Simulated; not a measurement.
Geometry relaxation, with input and output: SnH5ClO (part 1 of 2)

- system: SnH5ClO
- method: RKS PBE0-D4/def2-SVP

The input holds or restrains some coordinates. It belongs to a series of runs on one base structure; here: pulled along the bonds that form and break, towards end B. Figures and captions count atoms from 1; the log counts them from 0 in places.

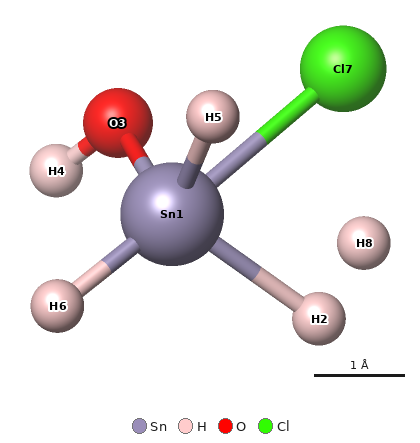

The starting structure (ball-and-stick view, seen at a tilt; atoms are numbered from 1 in the order of the input). Sticks mark near contacts. Bond lengths as drawn: Cl–Sn 2.71 Å, H–O 1.01 Å, H–Sn 1.74 to 2.09 Å and O–Sn 1.96 Å.

Key numbers

```tsv
quantity	value
outcome	converged under the restraints of the input
total energy	−20470.8711 eV
mean-field energy	−20470.7393 eV
largest force (length of the vector) at the end, held atoms and coordinates included	1.829 eV/Å
hardware	2 threads of Arm Neoverse V1, 24 GiB of memory available, shared host
wall time	39 s (CPU time 74 s)
peak memory	0.18 GiB
```

Input file
```yaml
crystal:
  periodic: [false, false, false]
  atoms:
    - { symbol: Sn, position_ang: [0.0, 0.0, 0.0] }
    - { symbol: H, position_ang: [0.0, 0.0, 2.09] }
    - { symbol: O, position_ang: [1.8483, 0.0, -0.6527] }
    - { symbol: H, position_ang: [2.1646, -0.9521, -0.7693] }
    - { symbol: H, position_ang: [-0.8195, 1.4198, -0.5794] }
    - { symbol: H, position_ang: [-0.8195, -1.4198, -0.5794] }
    - { symbol: Cl, position_ang: [1.4213, 2.1433, 0.8545] }
    - { symbol: H, position_ang: [0.5725, 0.8633, 2.0916] }
basis:
  gaussian: { orbitals: def2-SVP }
hamiltonian:
  xc: pbe0
  dispersion: d4
relax:
  f_tol: 0.15
  max_steps: 25
  restrain:
    - { distance: [0, 6], at: 2.41, k: 30.0 }
    - { distance: [7, 1], at: 0.66, k: 30.0 }
    - { distance: [0, 1], at: 2.94, k: 30.0 }
    - { distance: [7, 6], at: 2.57, k: 30.0 }
output:
  orbitals: {}
```

Launched with:
```bash
dft run input.yaml --threads 2 --pin off --max-ram 3072MiB --backend cpu --events-out ev --progress --plain --runs-dir out
```

Output
```
The last accepted step is kept in [file] (removed where the run ends without a failure and the disk answers)
Engine: dft, aarch64-unknown-linux-gnu
Functional definition: PBE0
  parameter a = 0.25
  parameter kappa = 0.804
  parameter beta = 0.06672455060314922
  exchange = (1 - a)*pbe_x(kappa = kappa, mu = beta*pi^2/3) + a*exact_x
  correlation = pbe_c(beta = beta)
959 factors; integrals over basis functions are off by at most 4.5e-4 eV
mean field evaluation 1: about -20461.8729 eV, gradient 5.3e1 eV
mean field evaluation 2: about -20394.4131 eV, gradient 1.6e2 eV
mean field evaluation 4: about -20467.5331 eV, gradient 9.0e0 eV
mean field evaluation 8: about -20467.7599 eV, gradient 4.1e-1 eV
mean field evaluation 16: about -20467.7604 eV, gradient 2.3e-5 eV
mean field -20467.76039749 eV, -752.1763210614 hartree, gradient 2.3e-5 eV, S^2 0.000000; 0 other end points of the search recorded, 0 dependent functions left out
the calculation of the forces begins
reference -20467.76042586 eV, -752.1763221042 hartree; 26, 26 occupied and 57, 57 virtual orbitals, 959 factors
relax step   1: F+E_penalty+E_count = -20467.91086471 eV  Δ(F+E_penalty+E_count) = +0.000e0 eV  max|allowed force component| = 3.186e0 eV/Å  E_restraint = 19.66842345 eV  max|allowed force component, restraints' pulls added| = 2.530e1 eV/Å  Δτ_max = 0.0000 Å  (27 SCF iters, accepted)
  distance Sn 0 - Cl 6 = 2.7100 Å
  distance H 7 - H 1 = 1.0359 Å
  distance Sn 0 - H 1 = 2.0900 Å
  distance H 7 - Cl 6 = 1.9721 Å
these checks for a lower state are left out or cut short: starts, cluster_reference, orbital_swaps, neighbouring_geometries, increment
959 factors; integrals over basis functions are off by at most 3.9e-4 eV
mean field -20468.11337956 eV, -752.1892929132 hartree, gradient 1.3e-5 eV, S^2 0.000000; 0 other end points of the search recorded, 0 dependent functions left out
[... from here on the field's lines of each further geometry are left out, up to the last ...]
relax step   2: F+E_penalty+E_count = -20468.25141022 eV  Δ(F+E_penalty+E_count) = -3.405e-1 eV  max|allowed force component| = 2.430e0 eV/Å  E_restraint = 7.28783212 eV  max|allowed force component, restraints' pulls added| = 1.470e1 eV/Å  Δτ_max = 0.1949 Å  (34 SCF iters, accepted)
relax step   3: F+E_penalty+E_count = -20468.51908005 eV  Δ(F+E_penalty+E_count) = -2.677e-1 eV  max|allowed force component| = 2.600e0 eV/Å  E_restraint = 0.97569994 eV  max|allowed force component, restraints' pulls added| = 6.454e0 eV/Å  Δτ_max = 0.1944 Å  (35 SCF iters, accepted)
relax step   4: F+E_penalty+E_count = -20469.27672667 eV  Δ(F+E_penalty+E_count) = -7.576e-1 eV  max|allowed force component| = 3.076e0 eV/Å  E_restraint = 0.02527472 eV  max|allowed force component, restraints' pulls added| = 2.580e0 eV/Å  Δτ_max = 0.1948 Å  (30 SCF iters, accepted)
relax step   5: F+E_penalty+E_count = -20469.76640951 eV  Δ(F+E_penalty+E_count) = -4.897e-1 eV  max|allowed force component| = 2.331e0 eV/Å  E_restraint = 0.02603946 eV  max|allowed force component, restraints' pulls added| = 1.314e0 eV/Å  Δτ_max = 0.1948 Å  (29 SCF iters, accepted)
relax step   6: F+E_penalty+E_count = -20470.13698653 eV  Δ(F+E_penalty+E_count) = -3.706e-1 eV  max|allowed force component| = 1.392e0 eV/Å  E_restraint = 0.06380897 eV  max|allowed force component, restraints' pulls added| = 5.311e-1 eV/Å  Δτ_max = 0.1976 Å  (28 SCF iters, accepted)
relax step   7: F+E_penalty+E_count = -20470.40729715 eV  Δ(F+E_penalty+E_count) = -2.703e-1 eV  max|allowed force component| = 1.346e0 eV/Å  E_restraint = 0.06563458 eV  max|allowed force component, restraints' pulls added| = 5.145e-1 eV/Å  Δτ_max = 0.1997 Å  (29 SCF iters, accepted)
relax step   8: F+E_penalty+E_count = -20470.60861052 eV  Δ(F+E_penalty+E_count) = -2.013e-1 eV  max|allowed force component| = 1.383e0 eV/Å  E_restraint = 0.06355433 eV  max|allowed force component, restraints' pulls added| = 3.805e-1 eV/Å  Δτ_max = 0.1998 Å  (28 SCF iters, accepted)
relax step   9: F+E_penalty+E_count = -20470.70932558 eV  Δ(F+E_penalty+E_count) = -1.007e-1 eV  max|allowed force component| = 1.446e0 eV/Å  E_restraint = 0.05998249 eV  max|allowed force component, restraints' pulls added| = 1.882e-1 eV/Å  Δτ_max = 0.1998 Å  (28 SCF iters, accepted)
relax step  10: F+E_penalty+E_count = -20470.75314407 eV  Δ(F+E_penalty+E_count) = -4.382e-2 eV  max|allowed force component| = 1.560e0 eV/Å  E_restraint = 0.06007501 eV  max|allowed force component, restraints' pulls added| = 3.749e-1 eV/Å  Δτ_max = 0.1997 Å  (27 SCF iters, accepted)
relax step  11: F+E_penalty+E_count = -20470.75413489 eV  Δ(F+E_penalty+E_count) = -9.908e-4 eV  max|allowed force component| = 1.595e0 eV/Å  E_restraint = 0.05667310 eV  max|allowed force component, restraints' pulls added| = 5.378e-1 eV/Å  Δτ_max = 0.2000 Å  (27 SCF iters, accepted)
relax step  12: F+E_penalty+E_count = -20470.80739568 eV  Δ(F+E_penalty+E_count) = -5.326e-2 eV  max|allowed force component| = 1.598e0 eV/Å  E_restraint = 0.06022988 eV  max|allowed force component, restraints' pulls added| = 1.585e-1 eV/Å  Δτ_max = 0.1997 Å  (26 SCF iters, accepted)
relax step  13: F+E_penalty+E_count = -20470.82953492 eV  Δ(F+E_penalty+E_count) = -2.214e-2 eV  max|allowed force component| = 1.595e0 eV/Å  E_restraint = 0.08282391 eV  max|allowed force component, restraints' pulls added| = 7.943e-1 eV/Å  Δτ_max = 0.1950 Å  (28 SCF iters, rejected (line search))
relax step  14: F+E_penalty+E_count = -20470.80581141 eV  Δ(F+E_penalty+E_count) = +1.584e-3 eV  max|allowed force component| = 1.657e0 eV/Å  E_restraint = 0.05600469 eV  max|allowed force component, restraints' pulls added| = 6.672e-1 eV/Å  Δτ_max = 0.0952 Å  (26 SCF iters, accepted)
relax step  15: F+E_penalty+E_count = -20470.82946228 eV  Δ(F+E_penalty+E_count) = -2.365e-2 eV  max|allowed force component| = 1.668e0 eV/Å  E_restraint = 0.05812068 eV  max|allowed force component, restraints' pulls added| = 1.490e-1 eV/Å  Δτ_max = 0.0963 Å  (26 SCF iters, accepted)
relax step  16: F+E_penalty+E_count = -20470.85414622 eV  Δ(F+E_penalty+E_count) = -2.468e-2 eV  max|allowed force component| = 1.677e0 eV/Å  E_restraint = 0.07567004 eV  max|allowed force component, restraints' pulls added| = 5.808e-1 eV/Å  Δτ_max = 0.1489 Å  (28 SCF iters, accepted)
relax step  17: F+E_penalty+E_count = -20470.86887528 eV  Δ(F+E_penalty+E_count) = -1.473e-2 eV  max|allowed force component| = 1.711e0 eV/Å  E_restraint = 0.06141818 eV  max|allowed force component, restraints' pulls added| = 1.742e-1 eV/Å  Δτ_max = 0.2000 Å  (29 SCF iters, accepted)
the calculation of the forces begins
reference -20470.73931117 eV, -752.2857941200 hartree; 26, 26 occupied and 57, 57 virtual orbitals, 960 factors
relax step  18: F+E_penalty+E_count = -20470.87110223 eV  Δ(F+E_penalty+E_count) = -2.227e-3 eV  max|allowed force component| = 1.812e0 eV/Å  E_restraint = 0.05639856 eV  max|allowed force component, restraints' pulls added| = 2.411e-2 eV/Å  Δτ_max = 0.0993 Å  (30 SCF iters, accepted)
```

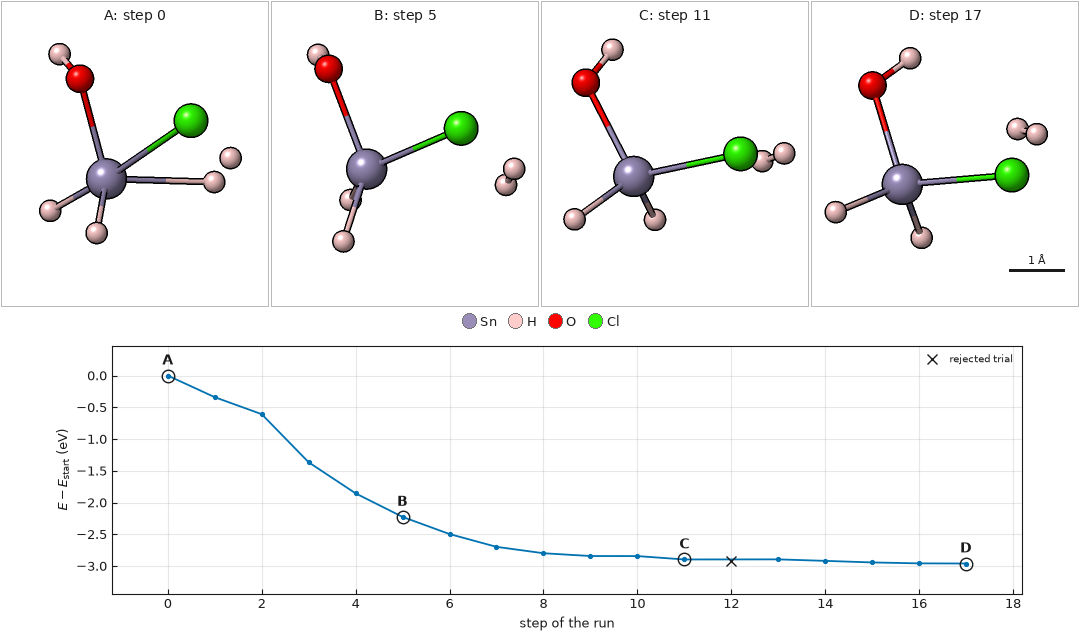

Frames of the restrained relaxation (ball-and-stick view, seen at a tilt) above the curves, on which the letters mark them (the first geometry is step 0 here and step 1 in the log).

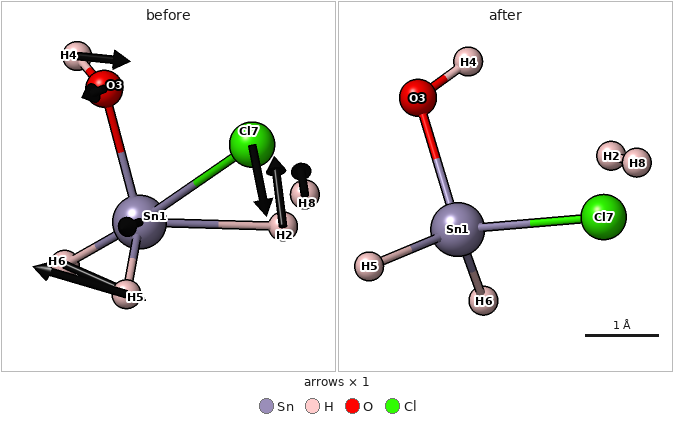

Before (left) and after (right) the restrained relaxation, at one scale (ball-and-stick view, seen at a tilt). The black arrows give the displacements, at true length. Over 17 geometry steps the energy falls by 2.960 eV. Largest force component: 3.2 eV/Å at the start, 1.8 eV/Å at the end. The line search rejected the trial step at point 12 (counted from 0) and went back. The largest move after the best rigid fit is that of H5, 1.39 Å. By element the largest moves are H 1.39 Å, Cl 1.02 Å, Sn 0.70 Å, O 0.46 Å. Distances before and after: Sn1–H2 2.090 → 2.946 Å, H2–H8 1.036 → 0.719 Å, Sn1–Cl7 2.710 → 2.395 Å, O3–H4 1.010 → 0.964 Å. New bonds form: H2–H8 (1.04 → 0.72 Å). Among the angles that change: H6–Sn1–Cl7 176.5° → 106.5°, O3–Sn1–Cl7 67.1° → 107.8°, H5–Sn1–Cl7 72.9° → 107.3°. (Atoms are counted from 1 in the order of the input.)

```
  distance Sn 0 - Cl 6 = 2.3954 Å
  distance H 7 - H 1 = 0.7190 Å
  distance Sn 0 - H 1 = 2.9458 Å
  distance H 7 - Cl 6 = 2.5755 Å
960 factors; integrals over basis functions are off by at most 3.6e-4 eV
mean field -20470.73928303 eV, -752.2857930859 hartree, gradient 1.2e-5 eV, S^2 0.000000; 1 other end points of the search recorded, 0 dependent functions left out
the calculation of the forces begins
reference -20470.73931117 eV, -752.2857941200 hartree; 26, 26 occupied and 57, 57 virtual orbitals, 960 factors
Total energy: -20470.87113037 eV, -752.2906383862 hartree
Atom 0 at    -0.019879     0.589273    -0.436338 Å, force     0.078788     0.395454     0.101626 eV/Å
Atom 1 at     0.839589    -0.643893     2.097057 Å, force    -0.147646    -1.812053    -0.199333 eV/Å
Atom 2 at     1.574799    -0.487866    -0.870722 Å, force    -0.002322    -0.007074     0.004710 eV/Å
Atom 3 at     2.047655    -0.807250    -0.093690 Å, force    -0.010247     0.004632     0.017094 eV/Å
Atom 4 at    -0.430240     1.322673    -1.915339 Å, force    -0.005612     0.004528     0.002537 eV/Å
Atom 5 at    -1.223324    -0.306533     0.374740 Å, force     0.002093    -0.005892     0.001865 eV/Å
Atom 6 at     0.657453     2.331791     1.061225 Å, force    -0.139877    -0.173567    -0.339678 eV/Å
Atom 7 at     0.921647     0.056306     2.238366 Å, force     0.224823     1.593972     0.411180 eV/Å
Dipole moment:    -0.286343    -0.316880     0.000341 e Å
```

Trajectory as extended XYZ (Å, eV, eV/Å), 18 frames, from step=1 to step=18
```
8
Properties=species:S:1:pos:R:3:forces:R:3 step=1 energy=-20467.91087
Sn    0.0000    0.0000    0.0000   -0.0710   1.9090  -0.5738
H     0.0000    0.0000    2.0900    0.6287   0.9266  -0.2176
O     1.8483    0.0000   -0.6527    0.8152  -3.1859  -0.5218
H     2.1646   -0.9521   -0.7693   -0.3884   1.6986  -0.0706
H    -0.8195    1.4198   -0.5794   -0.3167  -0.6995   0.2206
H    -0.8195   -1.4198   -0.5794    0.1547  -0.2353   0.5940
Cl    1.4213    2.1433    0.8545   -0.4958   0.0450   1.7983
H     0.5725    0.8633    2.0916   -0.3268  -0.4585  -1.2291
8
Properties=species:S:1:pos:R:3:forces:R:3 step=2 energy=-20468.25141
Sn    0.0338    0.0842   -0.1538   -0.0566   1.4152   0.1812
H     0.0328    0.0495    2.2757    0.2182   0.3368   0.0985
O     1.8696   -0.0186   -0.6654    1.5461  -2.4301  -0.9925
H     2.1648   -0.9503   -0.7719    0.0155   0.6224  -0.2435
H    -0.8270    1.4191   -0.5812   -1.0358   0.3689  -0.4740
H    -0.8160   -1.4199   -0.5724    0.4128   0.2513   0.8253
Cl    1.4237    2.1569    0.7645   -0.6333   0.1280   0.7449
H     0.4861    0.7336    2.1599   -0.4669  -0.6926  -0.1399
```
